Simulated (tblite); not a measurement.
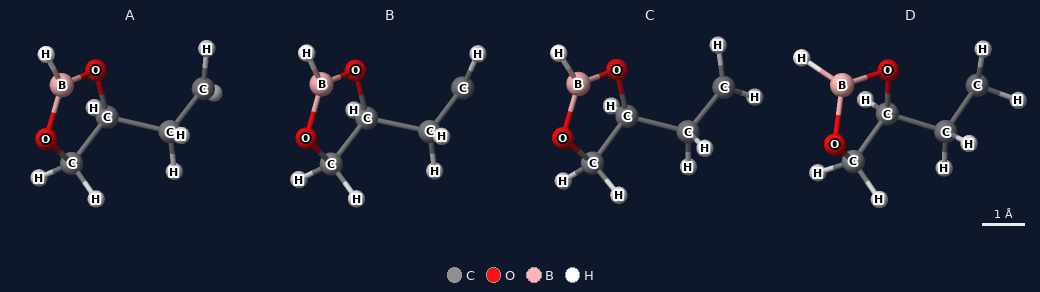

4 geometries from one relaxation of C$_{4}$H$_{8}$BO$_{2}$ (multiplicity 2), in shuffled order. The picture is a ball-and-stick view, seen from a free direction.

All numbers below come from tblite 0.8.0, GFN2-xTB geometry optimisation, gas phase. 

Order the frames from highest to lowest energy.

Answer. D, C, A, B. They are steps 0, 15, 75, 114, at +1.836 eV, +0.106 eV, +0.030 eV relative to the last. An H atom moves most after the best rigid fit: 1.02 Å. Largest moves by element: H 1.02 Å, O 0.46 Å, C 0.31 Å, B 0.18 Å. Some distances before and after: B–O 1.457 → 1.356 Å, C–C 1.531 → 1.469 Å, C–H 1.120 → 1.071 Å, C–C 1.517 → 1.557 Å. Bond angles that change, for instance: C–C–H 110.4° → 120.4°, H–C–H 109.1° → 118.4°, C–O–B 101.0° → 109.2°. After 114 geometry steps the energy has fallen by 1.836 eV.

Time and hardware: the GFN2-xTB geometry optimisation behind this (15 atoms in its input) took 0.56 s of wall time on one thread of Arm Neoverse V1, with a peak memory of 0.18 GiB. The host was shared with other jobs.
